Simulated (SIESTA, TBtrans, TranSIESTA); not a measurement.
# Ag(111) with the stacking steps -: electron transport, first of a series, part 3 of 4

Aim: the trend of the conductance over a series that starts from Ag(111) with the stacking steps -. The current runs along the third cell vector; the first and last atoms are layers of the leads.

SIESTA 5.4.2, TranSIESTA 5.4.2 and TBtrans 5.4.2; PBE, numerical atomic orbitals (DZP), PseudoDojo norm-conserving files converted to PSML; Green functions with half-infinite leads (the session's first sound run).

So far, conductance (G₀): step 4 (T(E) at 0 V, 14 atoms, case reversed stacking steps 1) 0.793; step 6 (16 atoms, case reversed stacking steps 2) 0.804; step 8 (15 atoms, case reversed stacking steps 3) 0.807.

### 9. Self-consistent junction, 0 V, 17 atoms, case reversed stacking steps 4

This step: PBE, numerical atomic orbitals (DZP), PseudoDojo norm-conserving files converted to PSML; open system by non-equilibrium Green functions (TranSIESTA 5.4.2).

System of this step: Ag(111) with the stacking steps - - - -. The cell holds 17 atoms: 17 Ag. Cell: a = 2.934 Å, b = 2.934 Å, c = 40.732 Å, α = 90.0°, β = 90.0°, γ = 60.0°. Regions: left electrode layer, 3 atoms (3 Ag); scattering region, 11 atoms (11 Ag); right electrode layer, 3 atoms (3 Ag). The structure's axis is c.

Changed here: reversed stacking steps 4.

DEV.fdf

```
SystemLabel DEV
NumberOfAtoms 17
NumberOfSpecies 1
%block ChemicalSpeciesLabel
  1 47 Ag
%endblock ChemicalSpeciesLabel
LatticeConstant 1.0 Ang
%block LatticeVectors
  2.934493 0.000000 0.000000
  1.467247 2.541346 0.000000
  0.000000 0.000000 40.732061
%endblock LatticeVectors
AtomicCoordinatesFormat Ang
%block AtomicCoordinatesAndAtomicSpecies
  0.000000 0.000000 1.198002 1
  1.467247 0.847115 3.594005 1
  2.934493 1.694230 5.990009 1
  0.000000 0.000000 8.386013 1
  1.467247 0.847115 10.782016 1
  2.934493 1.694230 13.178020 1
  1.467247 0.847115 15.574024 1
  0.000000 0.000000 17.970027 1
  2.934493 1.694230 20.366031 1
  1.467247 0.847115 22.762034 1
  2.934493 1.694230 25.158038 1
  0.000000 0.000000 27.554042 1
  1.467247 0.847115 29.950045 1
  2.934493 1.694230 32.346049 1
  0.000000 0.000000 34.742052 1
  1.467247 0.847115 37.138056 1
  2.934493 1.694230 39.534060 1
%endblock AtomicCoordinatesAndAtomicSpecies
XC.Functional GGA
XC.Authors PBE
PAO.BasisSize DZP
PAO.EnergyShift 0.01 Ry
PAO.SplitNorm 0.15
Mesh.Cutoff 300 Ry
ElectronicTemperature 300 K
Spin non-polarized
MaxSCFIterations 200
SCF.MustConverge true
SCF.DM.Tolerance 0.002
SCF.H.Tolerance 0.03 eV
TS.SCF.DM.Tolerance 0.0001
TS.SCF.H.Tolerance 2.205e-04 Ry
SCF.Mixer.Method Pulay
SCF.Mixer.Weight 0.05
SCF.Mixer.History 10
WriteMullikenPop 1
%block kgrid.MonkhorstPack
  10 0 0 0.0
  0 10 0 0.0
  0 0 2 0.0
%endblock kgrid.MonkhorstPack
%block TS.Elecs
  Left
  Right
%endblock TS.Elecs
%block TS.Elec.Left
  HS ELEC.TSHS
  DM-init bulk
  chemical-potential Left
  semi-inf-direction -A3
  electrode-position 1
  bulk true
  Eta 0.0001 eV
  Out-of-core true
  tbt.Out-of-core false
%endblock TS.Elec.Left
%block TS.Elec.Right
  HS ELEC.TSHS
  DM-init bulk
  chemical-potential Right
  semi-inf-direction +A3
  electrode-position end -1
  bulk true
  Eta 0.0001 eV
  Out-of-core true
  tbt.Out-of-core false
%endblock TS.Elec.Right
%block TS.ChemPots
  Left
  Right
%endblock TS.ChemPots
%block TS.ChemPot.Left
  mu V/2
  contour.eq
    begin
      C-Left
      T-Left
    end
%endblock TS.ChemPot.Left
%block TS.Contour.C-Left
  part circle
  from -110.0 eV + V/2 to -10 kT + V/2
  points 40
  method g-legendre
%endblock TS.Contour.C-Left
%block TS.Contour.T-Left
  part tail
  from prev to inf
  points 10
  method g-fermi
%endblock TS.Contour.T-Left
%block TS.ChemPot.Right
  mu -V/2
  contour.eq
    begin
      C-Right
      T-Right
    end
%endblock TS.ChemPot.Right
%block TS.Contour.C-Right
  part circle
  from -110.0 eV - V/2 to -10 kT - V/2
  points 40
  method g-legendre
%endblock TS.Contour.C-Right
%block TS.Contour.T-Right
  part tail
  from prev to inf
  points 10
  method g-fermi
%endblock TS.Contour.T-Right
TS.Elecs.Neglect.Principal true
TS.Contours.Eq.Pole 2.5 eV
%block TS.Contours.nEq
  neq
%endblock TS.Contours.nEq
%block TS.Contour.nEq.neq
  part line
  from -|V|/2 - 5 kT to |V|/2 + 5 kT
  delta 0.02 eV
  method mid-rule
%endblock TS.Contour.nEq.neq
Diag.ParallelOverK true
SaveElectrostaticPotential true
DM.UseSaveDM true
SolutionMethod transiesta
TS.Voltage 0 eV
TS.SCF.dQ.Converge false
TS.Contours.nEq.Eta 0.005 eV
```

Command:

```sh
$ OMP_NUM_THREADS=1 mpirun -n 4 siesta DEV.fdf > s3.scf0.out
```

The log of the run:

```text
[...]
initatomlists: Number of atoms, orbitals, and projectors:     17   323   306
siesta: k-grid: Number of k-points = 116
ts: Voltage                                         =    0.0000 Volts
Attempting to read DM, EDM from TSDE file... Failed...
Attempting to read DM from file... Failed...
InitMesh: MESH = 30 x 30 x 432 = 388800
[...]
iscf     Eharris(eV)        E_KS(eV)     FreeEng(eV)     dDmax    Ef(eV) dHmax(eV)
[...]
ts-scf:   11   -80017.248361   -80017.182191   -80017.182191  0.001017 -3.267028  0.181359
[...]
ts-scf:   13   -80017.137496   -80017.133997   -80017.133997  0.000068 -3.267028  0.003312
ts-q:   208.725    56.724     0.274    56.724     0.274 -0.331E-02
ts-scf:   14   -80017.133644   -80017.133819   -80017.133819  0.000029 -3.267028  0.002402
[...]
SCF Convergence by DM+H criterion
max |DM_out - DM_in|         :     0.0000289643
max |H_out - H_in|      (eV) :     0.0024017039
     Q(TS) - Q(dev)          :    -0.0033145871
SCF cycle converged after 14 iterations
Total charge                  [Q]  :    322.99669
Excess charge                [dQ]  : -3.31459E-03
siesta:         Total =  -71691.161053
siesta:         Fermi =      -3.267028
Job completed
```

Run time: 2.6 min. Hardware: 4 MPI ranks of Arm Neoverse V1, shared host; peak memory 0.92 GiB.

The open region is not held to a fixed charge; it ends 0.0033 electron under neutrality, which is small.

### 10. Transmission at zero bias, 17 atoms, case reversed stacking steps 4

This step: PBE, numerical atomic orbitals (DZP), PseudoDojo norm-conserving files converted to PSML; open system by non-equilibrium Green functions (TBtrans 5.4.2).

TBT.fdf

```
TS.Voltage 0 eV
%block TBT.k
  18 0 0 0.0
  0 18 0 0.0
  0 0 1 0.0
%endblock TBT.k
%block TBT.Contour.line
  from -1.02 eV to 1.02 eV
  delta 0.04 eV
  method mid-rule
%endblock TBT.Contour.line
TBT.T.Bulk true
TBT.DOS.Gf true
TBT.T.Eig 0
TBT.Elecs.Eta 0.0001 eV
%include DEV.fdf
```

Command:

```sh
$ OMP_NUM_THREADS=1 mpirun -n 4 tbtrans TBT.fdf > s3.tbt0.out
```

The log of the run:

```text
[set-up: chosen lines alone; mixer, timer, moment and ruler lines and repeats of a warning are left out throughout]
                           *  WELCOME TO TBtrans  *
reinit: Reading from file TBT.fdf
reinit: System Label: DEV
tbt: Number of transport k-points = 164
tbt: Electronic temperature (reference)             =  300.0000 K
tbt: No applied bias
tbt:           >> Electrodes <<
tbt: >> Left
tbt:   Chemical shift                               =    0.000000 eV
tbt:   Electronic temperature                       =  300.000000 K
[...]
tbt:   Electronic temperature                       =  300.000000 K
tbt:   Electrode self-energy imaginary Eta          =  0.1000E-03 eV
ts:              >> TBtrans contour <<
 Left principal cell is perfect!
 Right principal cell is perfect!
Region (11): [A]-device
  [ 4 -- 14 ]
  [ 1 -- 3 ]
  [ 4 -- 6 ]
  [ 15 -- 17 ]
  [ 12 -- 14 ]
Region (6): [TRI] device region
tbt: [memory] sum of electrode and sparse: 5.478 MB
tbt: Estimated file size of DEV.TBT.nc: 10.411 MB
[...]
Currents (ensure entire Fermi function window):
Left -> Right, V [V] / I [A]:  0.00000     V /  0.00000     A
Left -> Right, V [V] / P [W]:  0.00000     V /  0.00000     W
```

The job ended after 56 s (4 MPI ranks; peak memory 0.2 GiB).

One spin. Transmission against energy, zero at the Fermi level:

| energy (eV) | transmission |
| --- | --- |
| -1.000 | 0.647 |
| -0.880 | 0.662 |
| -0.760 | 0.668 |
| -0.640 | 0.666 |
| -0.520 | 0.698 |
| -0.400 | 0.751 |
| -0.280 | 0.783 |
| -0.160 | 0.813 |
| -0.080 | 0.818 |
| -0.040 | 0.817 |
| 0.000 | 0.798 |
| 0.040 | 0.796 |
| 0.160 | 0.795 |
| 0.280 | 0.797 |
| 0.400 | 0.798 |
| 0.520 | 0.800 |
| 0.640 | 0.836 |
| 0.760 | 0.876 |
| 0.880 | 0.877 |
| 1.000 | 0.878 |

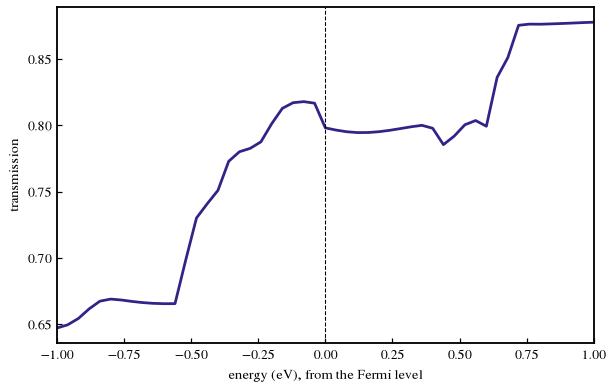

Transmission, plotted against energy.

The conductance is 0.803 G0, 1.3 % over that of the case reversed stacking steps 1. Per area that is a resistance of 0.00120 Ω µm².

### 11. The junction at zero bias, 19 atoms, case reversed stacking steps 5

This step: PBE, numerical atomic orbitals (DZP), PseudoDojo norm-conserving files converted to PSML; open system by non-equilibrium Green functions (TranSIESTA 5.4.2).

System of this step: Ag(111) with the stacking steps - - - - -. The cell holds 19 atoms: 19 Ag. Its edges and angles: a = 2.934 Å, b = 2.934 Å, c = 45.524 Å, α = 90.0°, β = 90.0°, γ = 60.0°. Regions: left electrode layer, 3 atoms (3 Ag); scattering region, 13 atoms (13 Ag); right electrode layer, 3 atoms (3 Ag). The structure's axis is c.

Changed here: reversed stacking steps 5.

DEV.fdf: that of step 9 with these lines changed.

```diff
@@ -1,3 +1,3 @@
 SystemLabel DEV
-NumberOfAtoms 17
+NumberOfAtoms 19
 NumberOfSpecies 1
@@ -10,3 +10,3 @@
   1.467247 2.541346 0.000000
-  0.000000 0.000000 40.732061
+  0.000000 0.000000 45.524069
 %endblock LatticeVectors
@@ -24,9 +24,11 @@
   1.467247 0.847115 22.762034 1
-  2.934493 1.694230 25.158038 1
-  0.000000 0.000000 27.554042 1
-  1.467247 0.847115 29.950045 1
-  2.934493 1.694230 32.346049 1
-  0.000000 0.000000 34.742052 1
-  1.467247 0.847115 37.138056 1
-  2.934493 1.694230 39.534060 1
+  0.000000 0.000000 25.158038 1
+  1.467247 0.847115 27.554042 1
+  2.934493 1.694230 29.950045 1
+  0.000000 0.000000 32.346049 1
+  1.467247 0.847115 34.742052 1
+  2.934493 1.694230 37.138056 1
+  0.000000 0.000000 39.534060 1
+  1.467247 0.847115 41.930063 1
+  2.934493 1.694230 44.326067 1
 %endblock AtomicCoordinatesAndAtomicSpecies
```

Command:

```sh
$ OMP_NUM_THREADS=1 mpirun -n 4 siesta DEV.fdf > s4.scf0.out
```

The log of the run:

```text
[...]
initatomlists: Number of atoms, orbitals, and projectors:     19   361   342
siesta: k-grid: Number of k-points = 116
ts: Voltage                                         =    0.0000 Volts
Attempting to read DM, EDM from TSDE file... Failed...
Attempting to read DM from file... Failed...
InitMesh: MESH = 30 x 30 x 480 = 432000
[...]
iscf     Eharris(eV)        E_KS(eV)     FreeEng(eV)     dDmax    Ef(eV) dHmax(eV)
[...]
ts-scf:    9   -88451.460066   -88451.426175   -88451.426175  0.000433 -3.252447  0.043756
[...]
ts-scf:   11   -88451.421342   -88451.417959   -88451.417959  0.000173 -3.252447  0.009627
ts-q:   246.726    56.724     0.274    56.724     0.274 -0.210E-02
ts-scf:   12   -88451.416139   -88451.417041   -88451.417041  0.000028 -3.252447  0.002103
[...]
SCF Convergence by DM+H criterion
max |DM_out - DM_in|         :     0.0000278834
max |H_out - H_in|      (eV) :     0.0021029591
     Q(TS) - Q(dev)          :    -0.0020969964
SCF cycle converged after 12 iterations
Total charge                  [Q]  :    360.99790
Excess charge                [dQ]  : -2.09700E-03
siesta:         Total =  -80125.444275
siesta:         Fermi =      -3.252447
Job completed
```

Elapsed: 3.2 min, on 4 MPI ranks; peak memory 0.97 GiB.

The open region is not held to a fixed charge; it ends 0.0021 electron under neutrality, which is small.

### 12. Transmission at zero bias, 19 atoms, case reversed stacking steps 5

This step: PBE, numerical atomic orbitals (DZP), PseudoDojo norm-conserving files converted to PSML; open system by non-equilibrium Green functions (TBtrans 5.4.2).

TBT.fdf is that of step 10.

Command:

```sh
$ OMP_NUM_THREADS=1 mpirun -n 4 tbtrans TBT.fdf > s4.tbt0.out
```

The log of the run:

```text
[set-up: chosen lines alone; mixer, timer, moment and ruler lines and repeats of a warning are left out throughout]
                           *  WELCOME TO TBtrans  *
reinit: Reading from file TBT.fdf
reinit: System Label: DEV
tbt: Number of transport k-points = 164
tbt: Electronic temperature (reference)             =  300.0000 K
tbt: No applied bias
tbt:           >> Electrodes <<
tbt: >> Left
tbt:   Chemical shift                               =    0.000000 eV
tbt:   Electronic temperature                       =  300.000000 K
[...]
tbt:   Electronic temperature                       =  300.000000 K
tbt:   Electrode self-energy imaginary Eta          =  0.1000E-03 eV
ts:              >> TBtrans contour <<
 Left principal cell is perfect!
 Right principal cell is perfect!
Region (13): [A]-device
  [ 4 -- 16 ]
  [ 1 -- 3 ]
  [ 4 -- 6 ]
  [ 17 -- 19 ]
  [ 14 -- 16 ]
Region (6): [TRI] device region
tbt: [memory] sum of electrode and sparse: 6.009 MB
tbt: Estimated file size of DEV.TBT.nc: 11.624 MB
[...]
Currents (ensure entire Fermi function window):
Left -> Right, V [V] / I [A]:  0.00000     V /  0.00000     A
Left -> Right, V [V] / P [W]:  0.00000     V /  0.00000     W
```

It took 58 s on 4 MPI ranks; peak memory 0.2 GiB.

One spin. Transmission against energy, zero at the Fermi level:

| energy (eV) | transmission |
| --- | --- |
| -1.000 | 0.648 |
| -0.920 | 0.658 |
| -0.800 | 0.667 |
| -0.720 | 0.664 |
| -0.600 | 0.665 |
| -0.520 | 0.700 |
| -0.400 | 0.752 |
| -0.320 | 0.780 |
| -0.200 | 0.808 |
| -0.120 | 0.814 |
| 0.000 | 0.792 |
| 0.120 | 0.794 |
| 0.200 | 0.799 |
| 0.320 | 0.802 |
| 0.400 | 0.798 |
| 0.480 | 0.793 |
| 0.600 | 0.795 |
| 0.720 | 0.873 |
| 0.800 | 0.876 |
| 0.880 | 0.878 |
| 1.000 | 0.879 |

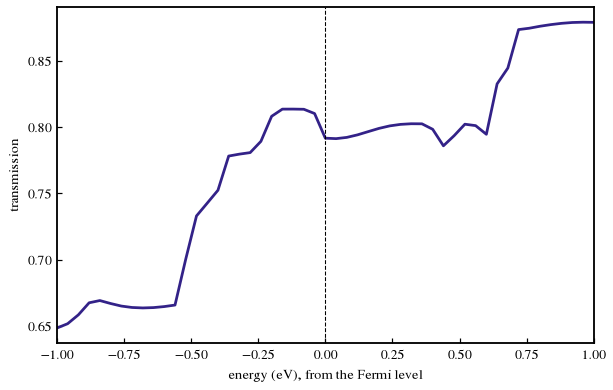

Transmission, plotted against energy.

The conductance is 0.798 G0, 0.63 % over that of the case reversed stacking steps 1. Per area that is a resistance of 0.00121 Ω µm².

### 13. Self-consistent junction, 0 V, 20 atoms, case reversed stacking steps 7

This step: PBE, numerical atomic orbitals (DZP), PseudoDojo norm-conserving files converted to PSML; open system by non-equilibrium Green functions (TranSIESTA 5.4.2).

System of this step: Ag(111) with the stacking steps - - - - - - -. The cell holds 20 atoms: 20 Ag. Its edges and angles: a = 2.934 Å, b = 2.934 Å, c = 47.920 Å, α = 90.0°, β = 90.0°, γ = 60.0°. Regions: left electrode layer, 3 atoms (3 Ag); scattering region, 14 atoms (14 Ag); right electrode layer, 3 atoms (3 Ag). The structure's axis is c.

Changed here: reversed stacking steps 7.

DEV.fdf: that of step 11 with these lines changed.

```diff
@@ -1,3 +1,3 @@
 SystemLabel DEV
-NumberOfAtoms 19
+NumberOfAtoms 20
 NumberOfSpecies 1
@@ -10,3 +10,3 @@
   1.467247 2.541346 0.000000
-  0.000000 0.000000 45.524069
+  0.000000 0.000000 47.920072
 %endblock LatticeVectors
@@ -25,10 +25,11 @@
   0.000000 0.000000 25.158038 1
-  1.467247 0.847115 27.554042 1
-  2.934493 1.694230 29.950045 1
-  0.000000 0.000000 32.346049 1
-  1.467247 0.847115 34.742052 1
-  2.934493 1.694230 37.138056 1
-  0.000000 0.000000 39.534060 1
-  1.467247 0.847115 41.930063 1
-  2.934493 1.694230 44.326067 1
+  2.934493 1.694230 27.554042 1
+  1.467247 0.847115 29.950045 1
+  2.934493 1.694230 32.346049 1
+  0.000000 0.000000 34.742052 1
+  1.467247 0.847115 37.138056 1
+  2.934493 1.694230 39.534060 1
+  0.000000 0.000000 41.930063 1
+  1.467247 0.847115 44.326067 1
+  2.934493 1.694230 46.722071 1
 %endblock AtomicCoordinatesAndAtomicSpecies
```

Command:

```sh
$ OMP_NUM_THREADS=1 mpirun -n 4 siesta DEV.fdf > s5.scf0.out
```

The log of the run:

```text
[...]
initatomlists: Number of atoms, orbitals, and projectors:     20   380   360
siesta: k-grid: Number of k-points = 116
ts: Voltage                                         =    0.0000 Volts
Attempting to read DM, EDM from TSDE file... Failed...
Attempting to read DM from file... Failed...
InitMesh: MESH = 30 x 30 x 500 = 450000
[...]
iscf     Eharris(eV)        E_KS(eV)     FreeEng(eV)     dDmax    Ef(eV) dHmax(eV)
[...]
ts-scf:   11   -92668.568698   -92668.569931   -92668.569931  0.000160 -3.235674  0.015433
[...]
ts-scf:   13   -92668.565054   -92668.567297   -92668.567297  0.000089 -3.235674  0.004658
ts-q:   265.726    56.724     0.274    56.724     0.274 -0.380E-03
ts-scf:   14   -92668.562328   -92668.564841   -92668.564841  0.000086 -3.235674  0.002456
[...]
SCF Convergence by DM+H criterion
max |DM_out - DM_in|         :     0.0000855412
max |H_out - H_in|      (eV) :     0.0024555282
     Q(TS) - Q(dev)          :    -0.0003796241
SCF cycle converged after 14 iterations
Total charge                  [Q]  :    379.99962
Excess charge                [dQ]  : -3.79624E-04
siesta:         Total =  -84342.592075
siesta:         Fermi =      -3.235674
Job completed
```

The job ended after 3.9 min (4 MPI ranks; peak memory 0.99 GiB).

The open region is not held to a fixed charge; it ends 3.8e-4 electron under neutrality, which is small.

### 14. Transmission at zero bias, 20 atoms, case reversed stacking steps 7

This step: PBE, numerical atomic orbitals (DZP), PseudoDojo norm-conserving files converted to PSML; open system by non-equilibrium Green functions (TBtrans 5.4.2).

TBT.fdf is that of step 12.

Command:

```sh
$ OMP_NUM_THREADS=1 mpirun -n 4 tbtrans TBT.fdf > s5.tbt0.out
```

The log of the run:

```text
[set-up: chosen lines alone; mixer, timer, moment and ruler lines and repeats of a warning are left out throughout]
                           *  WELCOME TO TBtrans  *
reinit: Reading from file TBT.fdf
reinit: System Label: DEV
tbt: Number of transport k-points = 164
tbt: Electronic temperature (reference)             =  300.0000 K
tbt: No applied bias
tbt:           >> Electrodes <<
tbt: >> Left
tbt:   Chemical shift                               =    0.000000 eV
tbt:   Electronic temperature                       =  300.000000 K
[...]
tbt:   Electronic temperature                       =  300.000000 K
tbt:   Electrode self-energy imaginary Eta          =  0.1000E-03 eV
ts:              >> TBtrans contour <<
 Left principal cell is perfect!
 Right principal cell is perfect!
Region (14): [A]-device
  [ 4 -- 17 ]
  [ 1 -- 3 ]
  [ 4 -- 6 ]
  [ 18 -- 20 ]
  [ 15 -- 17 ]
Region (7): [TRI] device region
tbt: [memory] sum of electrode and sparse: 6.275 MB
tbt: Estimated file size of DEV.TBT.nc: 12.230 MB
[...]
Currents (ensure entire Fermi function window):
Left -> Right, V [V] / I [A]:  0.00000     V /  0.00000     A
Left -> Right, V [V] / P [W]:  0.00000     V /  0.00000     W
```

Run time: 59 s. Hardware: 4 MPI ranks; peak memory 0.21 GiB.

One spin. Table of transmission by energy, zero at the Fermi level:

| energy (eV) | transmission |
| --- | --- |
| -1.000 | 0.650 |
| -0.880 | 0.664 |
| -0.760 | 0.662 |
| -0.640 | 0.669 |
| -0.520 | 0.702 |
| -0.400 | 0.752 |
| -0.280 | 0.779 |
| -0.200 | 0.808 |
| -0.160 | 0.806 |
| -0.040 | 0.806 |
| 0.000 | 0.794 |
| 0.040 | 0.798 |
| 0.160 | 0.800 |
| 0.280 | 0.799 |
| 0.400 | 0.796 |
| 0.520 | 0.799 |
| 0.640 | 0.836 |
| 0.760 | 0.876 |
| 0.880 | 0.877 |
| 1.000 | 0.879 |

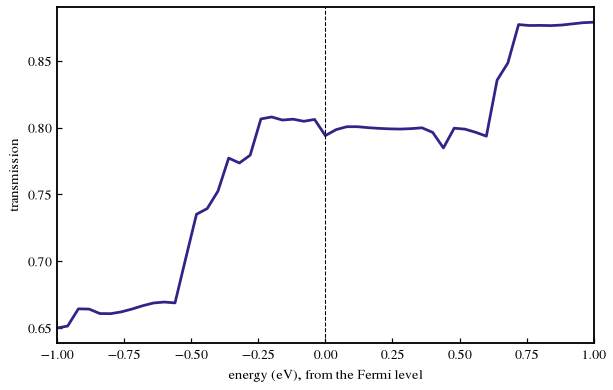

Transmission against energy.

The conductance is 0.799 G0, 0.83 % over that of the case reversed stacking steps 1. Per area that is a resistance of 0.00120 Ω µm².

### 15. Self-consistent junction, 0 V, 22 atoms, case reversed stacking steps 8

This step: PBE, numerical atomic orbitals (DZP), PseudoDojo norm-conserving files converted to PSML; open system by non-equilibrium Green functions (TranSIESTA 5.4.2).

System of this step: Ag(111) with the stacking steps - - - - - - - -. The cell holds 22 atoms: 22 Ag. Its edges and angles: a = 2.934 Å, b = 2.934 Å, c = 52.712 Å, α = 90.0°, β = 90.0°, γ = 60.0°. Regions: left electrode layer, 3 atoms (3 Ag); scattering region, 16 atoms (16 Ag); right electrode layer, 3 atoms (3 Ag). The structure's axis is c.

Changed here: reversed stacking steps 8.

DEV.fdf: that of step 13 with these lines changed.

```diff
@@ -1,3 +1,3 @@
 SystemLabel DEV
-NumberOfAtoms 20
+NumberOfAtoms 22
 NumberOfSpecies 1
@@ -10,3 +10,3 @@
   1.467247 2.541346 0.000000
-  0.000000 0.000000 47.920072
+  0.000000 0.000000 52.712080
 %endblock LatticeVectors
@@ -27,9 +27,11 @@
   1.467247 0.847115 29.950045 1
-  2.934493 1.694230 32.346049 1
-  0.000000 0.000000 34.742052 1
-  1.467247 0.847115 37.138056 1
-  2.934493 1.694230 39.534060 1
-  0.000000 0.000000 41.930063 1
-  1.467247 0.847115 44.326067 1
-  2.934493 1.694230 46.722071 1
+  0.000000 0.000000 32.346049 1
+  1.467247 0.847115 34.742052 1
+  2.934493 1.694230 37.138056 1
+  0.000000 0.000000 39.534060 1
+  1.467247 0.847115 41.930063 1
+  2.934493 1.694230 44.326067 1
+  0.000000 0.000000 46.722071 1
+  1.467247 0.847115 49.118074 1
+  2.934493 1.694230 51.514078 1
 %endblock AtomicCoordinatesAndAtomicSpecies
```

Command:

```sh
$ OMP_NUM_THREADS=1 mpirun -n 4 siesta DEV.fdf > s6.scf0.out
```

The log of the run:

```text
[...]
initatomlists: Number of atoms, orbitals, and projectors:     22   418   396
siesta: k-grid: Number of k-points = 116
ts: Voltage                                         =    0.0000 Volts
Attempting to read DM, EDM from TSDE file... Failed...
Attempting to read DM from file... Failed...
InitMesh: MESH = 30 x 30 x 576 = 518400
[...]
iscf     Eharris(eV)        E_KS(eV)     FreeEng(eV)     dDmax    Ef(eV) dHmax(eV)
[...]
ts-scf:   12  -101102.820445  -101102.822948  -101102.822948  0.000138 -3.240766  0.012662
[...]
ts-scf:   14  -101102.817494  -101102.818778  -101102.818778  0.000053 -3.240766  0.003393
ts-q:   303.726    56.724     0.274    56.724     0.274 -0.110E-02
ts-scf:   15  -101102.815754  -101102.817278  -101102.817278  0.000048 -3.240766  0.002385
[...]
SCF Convergence by DM+H criterion
max |DM_out - DM_in|         :     0.0000475078
max |H_out - H_in|      (eV) :     0.0023854791
     Q(TS) - Q(dev)          :    -0.0011008480
SCF cycle converged after 15 iterations
Total charge                  [Q]  :    417.99890
Excess charge                [dQ]  : -1.10085E-03
siesta:         Total =  -92776.844512
siesta:         Fermi =      -3.240766
Job completed
```

Run time: 4.5 min. Hardware: 4 MPI ranks; peak memory 1 GiB.

The open region is not held to a fixed charge; it ends 0.0011 electron under neutrality, which is small.

(Part 3 of 4 ends here.)

[Logs are printed without paths, hosts, clocks, repeated set-up lines and the standing remarks that a program may print on its own settings, such as how far it seeks lower states.]

[Hosts, paths, dates, database ids (printed as entryN), source tags and the programs' standing remarks are cut or masked in the printed files.]

[The hand estimate by Mott's formula is printed only where it lies within 25 % of the full integral.]
